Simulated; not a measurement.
**CH₅AlClF: density, localisation and related maps**

Input

```
crystal:
  periodic: [false, false, false]
  atoms:
    - {symbol: Al, position_ang: [-0.588739, 0.558160, 0.060037]}
    - {symbol: Cl, position_ang: [1.449399, 1.202993, -1.517601]}
    - {symbol: C, position_ang: [0.110787, -1.004665, 0.975774]}
    - {symbol: F, position_ang: [-1.371363, 0.315882, -1.406969]}
    - {symbol: H, position_ang: [0.508796, 0.936734, -2.360675]}
    - {symbol: H, position_ang: [-0.852838, 1.965391, 0.730686]}
    - {symbol: H, position_ang: [0.433209, -1.782137, 0.278429]}
    - {symbol: H, position_ang: [0.961873, -0.746561, 1.613200]}
    - {symbol: H, position_ang: [-0.651023, -1.445897, 1.627319]}
basis:
  gaussian: {orbitals: def2-TZVPP}
hamiltonian: {xc: pbe0, dispersion: d4}
output: {orbitals: {seedname: orbitals}}
```

Run with:

```sh
dft run in.yaml --threads 4 --pin off --events-out ev --progress --plain --max-ram 9574MiB
```

The product side of a reaction path; geometry: PBE0-D4/def2-TZVP.

Computed with RKS PBE0-D4/def2-TZVPP.

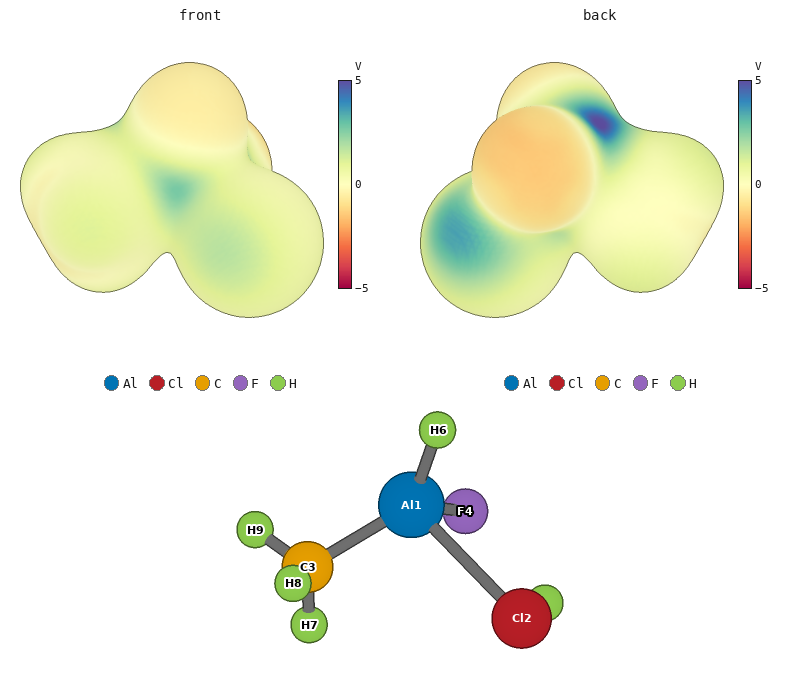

Figure 1. The molecular electrostatic potential painted on the density surface at 0.004 e/bohr³, seen from the front and from behind; the colour scale runs from red (negative) to blue (positive). The bare structure is drawn below in the same view.

### Which sites attract a positive test charge, and which a negative one?

A positive charge is drawn to the negative regions and a negative charge to the positive ones. The most negative region (about −1.5 V, or −35 kcal/mol for a unit charge) lies over F4, the most positive (about +4.5 V, or +104 kcal/mol for a unit charge) over Al1.

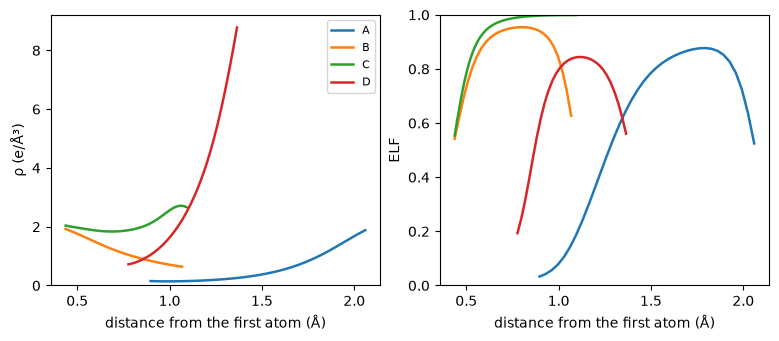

Figure 2. Total electron density and ELF along straight lines between neighbouring atoms. The curves leave out the atomic cores.

### Which curve belongs to which contact (Al–Cl, Al–F, C–Al and C–H)? The first atom named is at distance zero.

Curve A: Al–Cl (2.66 Å): ρ is about 0.23 e/Å³ halfway, with its minimum of 0.14 e/Å³ about 1.0 Å from Al; the ELF peaks at about 0.90 in the valence shell of Cl, 0.9 Å from its nucleus, and is about 0.60 at the midpoint. Curve B: C–Al (1.94 Å): ρ is about 0.74 e/Å³ halfway; the ELF peaks at about 0.95 between the atoms; a shared but strongly polarised pair. Curve C: C–H (1.09 Å): ρ is about 1.9 e/Å³ halfway; the ELF climbs to about 1 towards the hydrogen, as it does in any bond to H; a covalent bond by its length. Curve D: Al–F (1.68 Å): the density is about 0.85 e/Å³ at the midpoint; the ELF peaks at about 0.85 in the valence shell of F, 0.6 Å from its nucleus, and is about 0.40 at the midpoint.

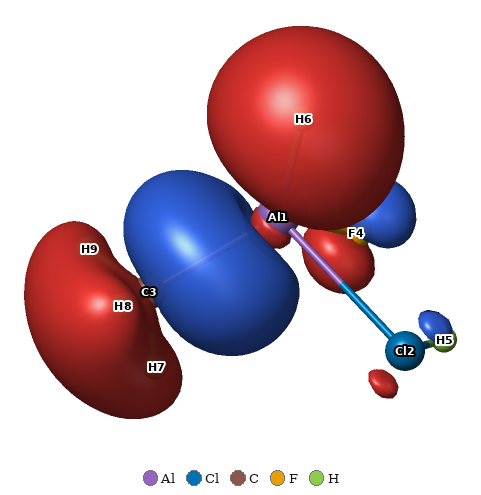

Figure 3. The HOMO at ±0.08 Å⁻³ᐟ² (blue and red are the two phases), seen across its widest extent.

### Describe this orbital and give its energy.

It lies mainly on C3 (about 35 %), H6 (about 25 %) and Al1 (about 25 %). Its energy is −7.92 eV.

The PBE0-D4/def2-TZVPP run behind this (9 atoms in its input) took 1.8 s of wall time on 4 threads of Arm Neoverse V2. The host was shared, so the time is rough. The program was a development build.
